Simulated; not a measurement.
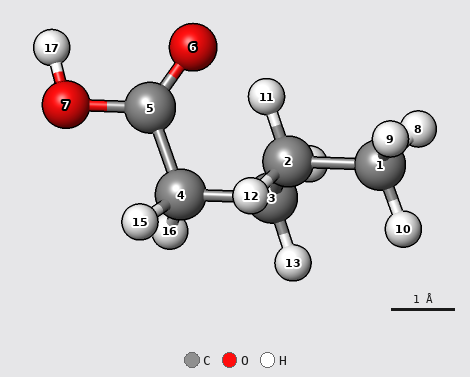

Fig. 1: The structure as given in the input (ball-and-stick view, seen at a tilt; atoms are numbered from 1 in the order of the input). Bond lengths as drawn: C–C 1.50 to 1.52 Å, C–H 1.09 to 1.10 Å, C–O 1.20 to 1.35 Å and H–O 0.97 Å.

**C5H10O2 (charge +1): single-point calculation**

- system: C5H10O2, charge +1, multiplicity 2
- method: B3LYP/6-31G*, UKS

The geometry is that of the parent species in another charge or spin state. The geometry comes from this level: PBE0-D4/def2-TZVP.

The input
```yaml
crystal:
  periodic: [false, false, false]
  atoms:
    - {symbol: C, position_ang: [-1.432150, -0.748520, 1.925110]}
    - {symbol: C, position_ang: [-0.818430, 0.109450, 0.833210]}
    - {symbol: C, position_ang: [-0.274590, -0.717060, -0.321550]}
    - {symbol: C, position_ang: [0.349440, 0.122090, -1.420530]}
    - {symbol: C, position_ang: [1.655870, 0.749060, -1.025170]}
    - {symbol: O, position_ang: [2.328410, 0.444300, -0.077770]}
    - {symbol: O, position_ang: [2.028610, 1.708900, -1.891350]}
    - {symbol: H, position_ang: [-0.691050, -1.432350, 2.347640]}
    - {symbol: H, position_ang: [-1.823930, -0.138120, 2.741680]}
    - {symbol: H, position_ang: [-2.256660, -1.353720, 1.537060]}
    - {symbol: H, position_ang: [-0.009160, 0.714130, 1.253660]}
    - {symbol: H, position_ang: [-1.568040, 0.812590, 0.450580]}
    - {symbol: H, position_ang: [-1.084370, -1.314320, -0.753650]}
    - {symbol: H, position_ang: [0.472080, -1.422370, 0.055390]}
    - {symbol: H, position_ang: [-0.324110, 0.914910, -1.759310]}
    - {symbol: H, position_ang: [0.561300, -0.484580, -2.308470]}
    - {symbol: H, position_ang: [2.886780, 2.035650, -1.586540]}
basis:
  gaussian:
    orbitals: 6-31G_st_-spherical.json
output: {orbitals: {seedname: orbitals}}
accuracy: high
total_charge: 1
magnetization:
  spin_polarized: true
  initial_magnetization: 1
hamiltonian:
  xc: {name: B3LYP}
```

Machine: 1 thread of Arm Neoverse V2, 24 GiB of memory available, shared host.

Launched with:
```bash
dft run molecule.yaml --threads 1 --pin off --max-ram 3480MiB --events-out events.jsonl --progress --plain --runs-dir runs
```

What the program printed
```
Functional definition: B3LYP
  name "B3LYP"
  parameter a0 = 0.2
  parameter ax = 0.72
  parameter ac = 0.81
  exchange = (1 - a0 - ax)*slater_x + ax*b88_x + a0*exact_x
  correlation = (1 - ac)*vwn_rpa_c + ac*lyp_c
2991 factors; integrals over basis functions are off by at most 1.8e-8 eV
mean field evaluation 1: about -9416.7106 eV, gradient 6.0e1 eV
mean field evaluation 2: about -9403.1254 eV, gradient 8.4e1 eV
mean field evaluation 4: about -9430.8863 eV, gradient 1.7e1 eV
mean field evaluation 8: about -9432.3749 eV, gradient 6.9e-1 eV
mean field evaluation 16: about -9432.7670 eV, gradient 7.3e-2 eV
mean field evaluation 32: about -9432.7680 eV, gradient 1.9e-4 eV
mean field evaluation 64: about -9432.5987 eV, gradient 1.0e0 eV
mean field -9432.76797966 eV, -346.6478294928 hartree, gradient 9.3e-8 eV, S^2 0.754439; 9 other end points of the search recorded, 0 dependent functions left out
reference -9432.76801806 eV, -346.6478309038 hartree; 28, 27 occupied and 90, 91 virtual orbitals, 2991 factors
Total energy: -9432.76801806 eV, -346.6478309038 hartree
```

Key numbers

| quantity | value |
| --- | --- |
| outcome | converged |
| total energy | −346.647831 hartree |
| basis functions | 118 |
| ⟨S²⟩ | 0.754 |
| SCF solution under orbital rotations | stable |
| HOMO (either spin) | −13.53 eV |
| LUMO (either spin) | −12.37 eV |
| wall time | 65 s |
| peak memory | 0.77 GiB |
